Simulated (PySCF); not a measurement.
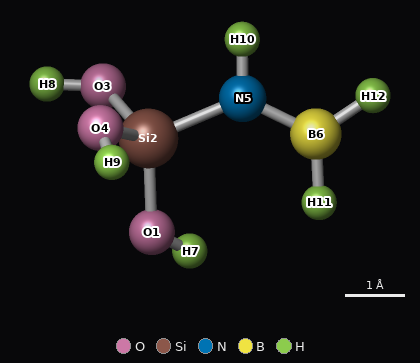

The input geometry (ball-and-stick view, seen at a tilt; atoms are numbered from 1 in the order of the input). Bond lengths as drawn: B–H 1.17 Å, B–N 1.39 Å, H–N 1.01 Å, H–O 0.95 Å, N–Si 1.74 Å and O–Si 1.62 Å.

## Geometry relaxation, with input and output: BSiNH$_{6}$O$_{3}$

BSiNH$_{6}$O$_{3}$, computed with PBE0-D3(BJ)/def2-SVPD geometry optimisation, gas phase (PySCF 2.14.0).

Input:
```
{"job": {"xc": "PBE0", "basis": "def2-SVPD", "d3": "d3bj", "grid": 2, "kind": "geom"}, "charge": 0, "multiplicity": 1}
O     -0.279739     0.799682     1.583895
Si    -0.226682     0.766485    -0.039671
O     -1.629865     1.102208    -0.780515
O      0.834096     1.908989    -0.496940
N      0.174484    -0.830040    -0.612131
B      0.529451    -1.980036     0.081627
H     -0.640809     0.048368     2.045290
H     -1.895017     2.012028    -0.883228
H      1.660247     1.988541    -0.028483
H      0.114528    -0.910474    -1.615941
H      0.595616    -1.938924     1.252301
H      0.763690    -2.966827    -0.506205
```

The first line tells a small driver script what to run in PySCF; the rest is the geometry in Å.

Run on 1 CPU thread, shared host.

Run as:
```bash
OMP_NUM_THREADS=1 python <driver script> task.json out
```

Log:
```
step   0  E = -597.83569766  max force = 0.017890
step   1  E = -597.83875201  max force = 0.002047
step   2  E = -597.83876512  max force = 0.000963
step   3  E = -597.83880574  max force = 0.000288
step   4  E = -597.83881054  max force = 0.000274
optimisation converged
```

Trajectory as extended XYZ (Å, eV, eV/Å), 5 frames, from step=0 to step=4:
```
12
Properties=species:S:1:pos:R:3:forces:R:3 step=0 energy=-16267.93795
O    -0.2797    0.7997    1.5839    0.1480   0.1635   0.7029
Si   -0.2267    0.7665   -0.0397    0.2206  -0.8613  -0.1399
O    -1.6299    1.1022   -0.7805   -0.7398  -0.0165  -0.4895
O     0.8341    1.9090   -0.4969    0.3369   0.6760  -0.4586
N     0.1745   -0.8300   -0.6121   -0.1060   0.3731   0.0082
B     0.5294   -1.9800    0.0816   -0.0770   0.4143  -0.1792
H    -0.6408    0.0484    2.0453   -0.1311  -0.2718   0.2339
H    -1.8950    2.0120   -0.8832   -0.1085   0.2982  -0.0179
H     1.6603    1.9885   -0.0285    0.2671   0.0387   0.1607
H     0.1145   -0.9105   -1.6159   -0.0117  -0.0704  -0.3251
H     0.5956   -1.9389    1.2523    0.0399   0.0032   0.9199
H     0.7637   -2.9668   -0.5062    0.1617  -0.7470  -0.4156
12
Properties=species:S:1:pos:R:3:forces:R:3 step=1 energy=-16268.02106
O    -0.2203    0.7768    1.5751   -0.0182  -0.0067  -0.0057
Si   -0.1908    0.7598   -0.0754   -0.0203   0.0561   0.0418
O    -1.6113    1.1242   -0.8344    0.0166  -0.0180   0.0141
O     0.8740    1.9372   -0.5394    0.0042  -0.0153   0.0120
N     0.2049   -0.8396   -0.6330   -0.0235   0.0396  -0.1053
B     0.5626   -1.9748    0.1015    0.0232  -0.1023   0.0470
H    -0.5713    0.0108    2.0361    0.0249   0.0231  -0.0259
H    -1.8700    2.0473   -0.8839    0.0232  -0.0145   0.0108
H     1.6897    2.0249   -0.0411   -0.0230  -0.0070   0.0051
H     0.1490   -0.9528   -1.6411    0.0079  -0.0197   0.0209
H     0.6233   -1.9189    1.3090   -0.0096   0.0355  -0.0370
H     0.8027   -3.0088   -0.4750   -0.0054   0.0293   0.0222
12
Properties=species:S:1:pos:R:3:forces:R:3 step=2 energy=-16268.02141
O    -0.2136    0.7562    1.5687   -0.0150   0.0288  -0.0107
Si   -0.1897    0.7540   -0.0812   -0.0101   0.0251  -0.0120
O    -1.6119    1.1240   -0.8316   -0.0074  -0.0081  -0.0001
O     0.8741    1.9356   -0.5343    0.0073   0.0014  -0.0068
N     0.2037   -0.8412   -0.6556    0.0000  -0.0095  -0.0206
B     0.5580   -1.9620    0.1041   -0.0021  -0.0024   0.0105
H    -0.5585   -0.0161    2.0222    0.0136  -0.0047  -0.0029
H    -1.8677    2.0480   -0.8693    0.0035   0.0071   0.0040
H     1.6879    2.0177   -0.0326   -0.0052   0.0013   0.0112
H     0.1499   -0.9622   -1.6625    0.0058  -0.0068   0.0222
H     0.6059   -1.8560    1.3074    0.0148  -0.0495   0.0009
H     0.8043   -3.0119   -0.4370   -0.0052   0.0173   0.0044
12
Properties=species:S:1:pos:R:3:forces:R:3 step=3 energy=-16268.02252
O    -0.2172    0.7714    1.5690   -0.0072   0.0109  -0.0006
Si   -0.1906    0.7574   -0.0806    0.0033  -0.0053  -0.0079
O    -1.6119    1.1220   -0.8349   -0.0063  -0.0089  -0.0036
O     0.8732    1.9372   -0.5377    0.0066  -0.0004  -0.0148
N     0.2046   -0.8418   -0.6456   -0.0019   0.0071   0.0114
B     0.5593   -1.9693    0.1051   -0.0012   0.0024  -0.0075
H    -0.5591    0.0006    2.0270    0.0078  -0.0115   0.0054
H    -1.8672    2.0461   -0.8774    0.0005   0.0084   0.0018
H     1.6843    2.0234   -0.0323   -0.0018   0.0028   0.0112
H     0.1511   -0.9625   -1.6522    0.0017  -0.0052   0.0011
H     0.6139   -1.8875    1.3097   -0.0009   0.0025   0.0044
H     0.8021   -3.0111   -0.4517   -0.0005  -0.0028  -0.0008
12
Properties=species:S:1:pos:R:3:forces:R:3 step=4 energy=-16268.02265
O    -0.2175    0.7740    1.5673   -0.0095   0.0057   0.0037
Si   -0.1907    0.7578   -0.0823    0.0035  -0.0076   0.0006
O    -1.6122    1.1204   -0.8374   -0.0029  -0.0003  -0.0029
O     0.8731    1.9376   -0.5400    0.0058  -0.0025  -0.0141
N     0.2053   -0.8422   -0.6442    0.0000   0.0020   0.0025
B     0.5588   -1.9697    0.1071   -0.0052   0.0056  -0.0005
H    -0.5541    0.0013    2.0265    0.0094  -0.0056   0.0008
H    -1.8673    2.0446   -0.8802    0.0002   0.0019   0.0004
H     1.6814    2.0264   -0.0305   -0.0035   0.0033   0.0082
H     0.1527   -0.9647   -1.6506    0.0007  -0.0018  -0.0030
H     0.6121   -1.8873    1.3118    0.0008   0.0009   0.0044
H     0.8008   -3.0121   -0.4491    0.0008  -0.0016  -0.0001
```

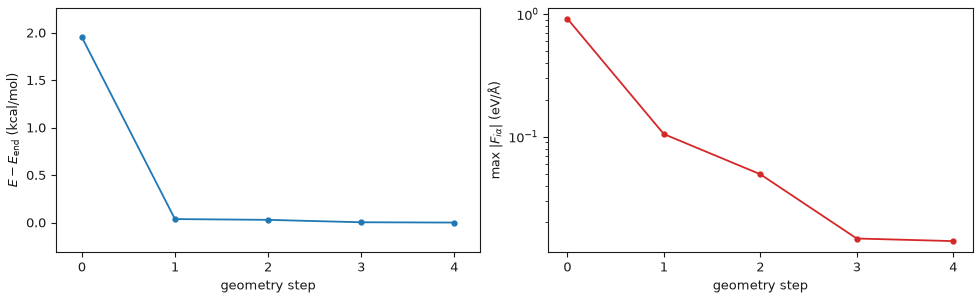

Progress of the relaxation, step by step (steps are counted from 0).

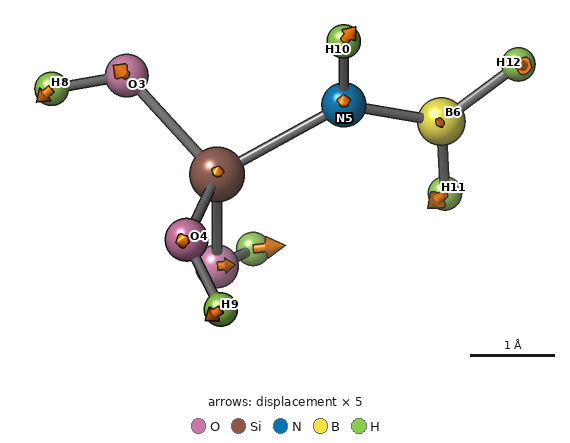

The starting structure with the displacements as orange arrows, magnified 5 times (ball-and-stick view, seen at a tilt). The two geometries are laid on each other by the best rigid fit. The largest move after the best rigid fit is that of H7, 0.082 Å. Largest moves by element: H 0.082 Å, O 0.052 Å, N 0.033 Å, Si 0.028 Å, B 0.020 Å. Among the contacts that change: B6–H11 1.173 → 1.209 Å, O1–Si2 1.625 → 1.650 Å, N5–B6 1.389 → 1.400 Å, O1–H7 0.953 → 0.960 Å. Among the angles that change: Si2–N5–B6 130.8° → 128.6°, Si2–N5–H10 112.7° → 114.8°. After 4 geometry steps the energy has fallen by 1.95 kcal/mol. The largest force component goes from 0.92 to 0.014 eV/Å. (Atoms are counted from 1 in the order of the input.)

Results in brief:

| quantity | value |
| --- | --- |
| outcome | converged |
| total energy | −597.838811 hartree |
| dipole moment | 0.47 D |
| point group | C1 |
| wall time | 2 min |
| peak memory | 0.68 GiB |

Hardware used: one thread of Arm Neoverse N1. The machine was shared with other jobs.
